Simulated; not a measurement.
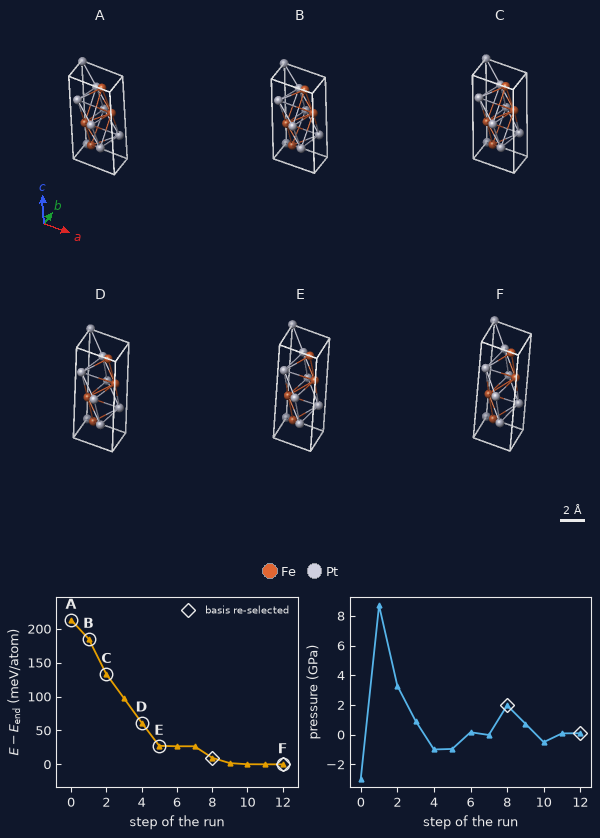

Frames of a relaxation of crystalline Fe2Pt3 (a generated structure, set up in P1) (coarse preliminary run), marked on the history of the run. The picture is a ball-and-stick view of the cell of the calculation, reduced to other axes, seen slightly off an axis. Lengths and directions refer to the drawn axes.

The calculation used an electronic-structure code, DFT PBE, scalar-relativistic, plane waves, PAW. Settings: plane-wave cutoff 420 eV; k-point mesh 6 × 6 × 4; occupations gaussian; smearing width 0.2 eV; collinear spin; cell and atoms relaxed; force threshold 0.025 eV/Å; at most 60 steps.

What happens along the run?

Answer. The energy falls by 213 meV per atom in 10 accepted moves (12 points after the start). The largest force component goes from 1.5 to 0.012 eV/Å. The pressure goes from −2.97 to 0.10 GPa. The SCF was repeated twice at an unchanged geometry on a basis and grid sized afresh for the cell, which shifted the energy by 17.0 meV per atom at most. A Pt atom moves most relative to the cell: 0.18 Å roughly along [−1 1 0]. By element the largest moves are Pt 0.18 Å, Fe 0.17 Å. The volume changes by −4.6 %, with a 4.323 → 3.879 Å (−10.3 %), b 5.082 → 4.711 Å (−7.3 %), c 7.865 → 8.681 Å (+10.4 %), α 103.2° → 88.1°, β 93.3° → 90.0°, γ 114.0° → 114.3°. Near-neighbour distances that change, for instance: Fe–Pt 3.059 → 4.008 Å, Fe–Pt 3.124 → 4.008 Å, Fe–Pt 3.153 → 4.008 Å, Fe–Pt 3.201 → 4.008 Å. The space group (tolerance 0.01 Å) goes from P1 (No. 1) to C2/m (No. 12). The run took 9.2 min on 4 threads of AMD EPYC 9R45 96-Core Processor (Zen 5), with other jobs on the host, peak memory 1.9 GiB. Energy changes below include the shifts from bases selected anew. From step 0 to 1: a Pt atom moves most (0.18 Å), volume −6.1 %, energy −28.1 meV per atom. From step 1 to 2: a Pt atom moves most (0.06 Å), volume +1.7 %, energy −51.8 meV per atom. From step 2 to 4: Fe and Pt atoms move most (0.08 Å), volume +0.8 %, energy −71.7 meV per atom. From step 4 to 5: Pt atoms move most (0.08 Å), volume −1.4 %, energy −34.4 meV per atom. From step 5 to 12: a Pt atom moves most (0.03 Å), volume +0.4 %, energy −27.3 meV per atom.

```json
{"step": "0", "E − E(0), meV/atom": "0.00", "largest force component, eV/Å": "1.5291", "pressure, GPa": "-2.97", "volume, Å³/atom": "15.142", "note": ""}
{"step": "1", "E − E(0), meV/atom": "-28.07", "largest force component, eV/Å": "1.5221", "pressure, GPa": "8.70", "volume, Å³/atom": "14.221", "note": ""}
{"step": "2", "E − E(0), meV/atom": "-79.92", "largest force component, eV/Å": "0.4154", "pressure, GPa": "3.29", "volume, Å³/atom": "14.468", "note": ""}
{"step": "3", "E − E(0), meV/atom": "-115.60", "largest force component, eV/Å": "0.2900", "pressure, GPa": "0.92", "volume, Å³/atom": "14.564", "note": ""}
{"step": "4", "E − E(0), meV/atom": "-151.60", "largest force component, eV/Å": "0.5740", "pressure, GPa": "-0.99", "volume, Å³/atom": "14.584", "note": ""}
{"step": "5", "E − E(0), meV/atom": "-185.96", "largest force component, eV/Å": "0.1477", "pressure, GPa": "-0.96", "volume, Å³/atom": "14.386", "note": ""}
{"step": "6", "E − E(0), meV/atom": "-186.56", "largest force component, eV/Å": "0.0082", "pressure, GPa": "0.17", "volume, Å³/atom": "14.311", "note": ""}
{"step": "7", "E − E(0), meV/atom": "-186.57", "largest force component, eV/Å": "0.0046", "pressure, GPa": "-0.02", "volume, Å³/atom": "14.321", "note": ""}
{"step": "8", "E − E(0), meV/atom": "-203.53", "largest force component, eV/Å": "0.0082", "pressure, GPa": "1.98", "volume, Å³/atom": "14.321", "note": "same geometry, new basis"}
{"step": "9", "E − E(0), meV/atom": "-211.44", "largest force component, eV/Å": "0.0317", "pressure, GPa": "0.74", "volume, Å³/atom": "14.397", "note": ""}
{"step": "10", "E − E(0), meV/atom": "-213.07", "largest force component, eV/Å": "0.0180", "pressure, GPa": "-0.50", "volume, Å³/atom": "14.488", "note": ""}
{"step": "11", "E − E(0), meV/atom": "-213.16", "largest force component, eV/Å": "0.0123", "pressure, GPa": "0.09", "volume, Å³/atom": "14.445", "note": ""}
{"step": "12", "E − E(0), meV/atom": "-213.24", "largest force component, eV/Å": "0.0122", "pressure, GPa": "0.10", "volume, Å³/atom": "14.445", "note": "same geometry, new basis"}
```
